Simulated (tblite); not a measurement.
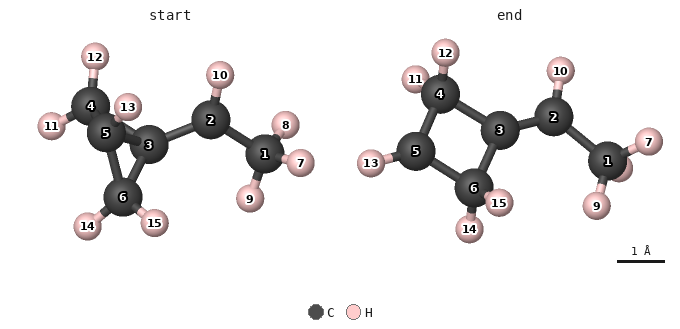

The structure of C₆H₉ (multiplicity 2) before (left) and after (right) a relaxation, at one scale.

A ball-and-stick model, seen from a free direction.

Theory: GFN2-xTB geometry optimisation, gas phase (tblite). 

> What changed between the two?

The atom that moves furthest after the best rigid fit is H13 (2.46 Å). Largest moves by element: H 2.46 Å, C 0.78 Å. Among the contacts that change: C3–C5 1.548 → 2.067 Å, C2–C3 1.426 → 1.318 Å, C3–C6 1.487 → 1.514 Å, C4–H11 1.082 → 1.097 Å. Bonds break, among them: C3–C5 (1.55 → 2.07 Å). Bond angles that change, for instance: C3–C4–C5 62.1° → 87.1°, C3–C6–C5 62.8° → 87.1°, C2–C3–C4 125.2° → 133.8°. Over 145 geometry steps the energy falls by 82.3 kJ/mol.

Run time: the GFN2-xTB geometry optimisation behind this (15 atoms in its input) needed 0.69 s of wall time on one thread of Arm Neoverse V1, with a peak memory of 0.18 GiB. The host was shared with other jobs, which can slow a run.
